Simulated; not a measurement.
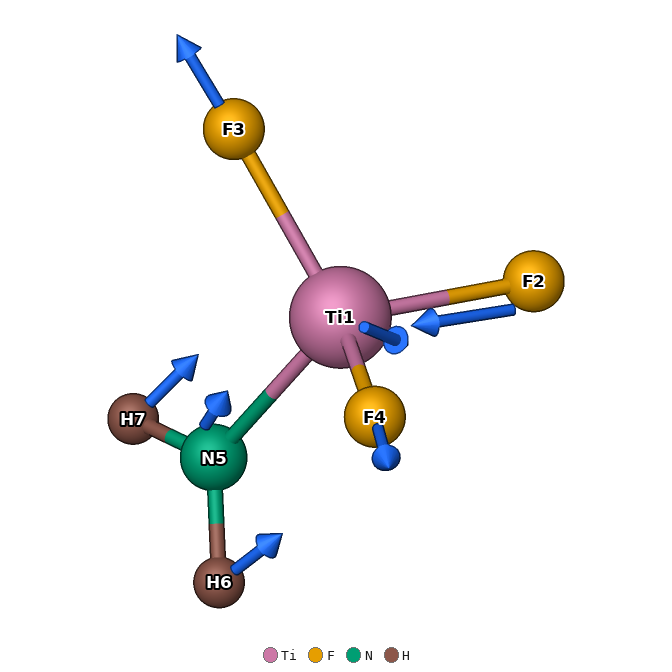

The arrows show one normal mode. Charge 0, singlet. Harmonic vibrations computed with RKS PBE0-D4/def2-TZVP at a stationary point of the same level.

> Describe the motion.

Mostly out-of-phase stretching of 3 Ti–F bonds.

> Estimate its harmonic wavenumber.

777 cm⁻¹; it is mode 11 of 15 counted from the lowest.

Run time: the PBE0-D4/def2-TZVP vibrational analysis behind this took 73 s of wall time on one NVIDIA H100 GPU, with 4 threads of AMD EPYC 7R13. Shared host and GPU; development build.
